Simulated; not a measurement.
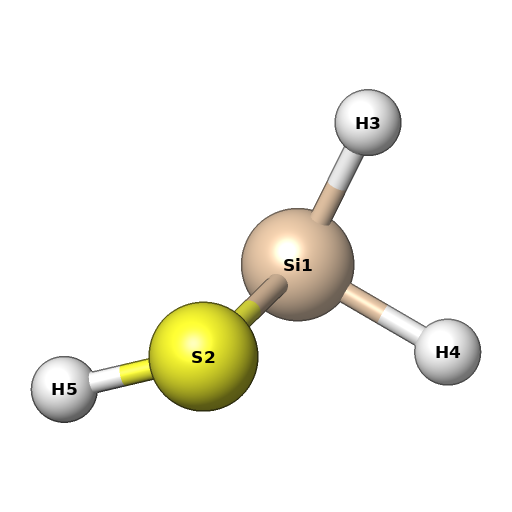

Charge −1, singlet. The geometry was computed by an optimisation with PBE-D4/def2-SVPD. No frequency run is at hand to confirm it as a minimum.

How are the neighbours of atom 2 arranged?

Answer. S2 has 2 neighbours (Si1 at 2.33, H5 at 1.36 Å); the arrangement is bent.

What is the geometry at Si1?

Answer. Si1 has 3 neighbours (S2 at 2.33, H3 at 1.56, H4 at 1.56 Å); the arrangement is trigonal pyramidal.

Cost: the calculation behind this (5 atoms in its input) took 7 s (wall time) on 2 threads of Arm Neoverse V2. The host was shared, so the time is rough. The program was a development build.
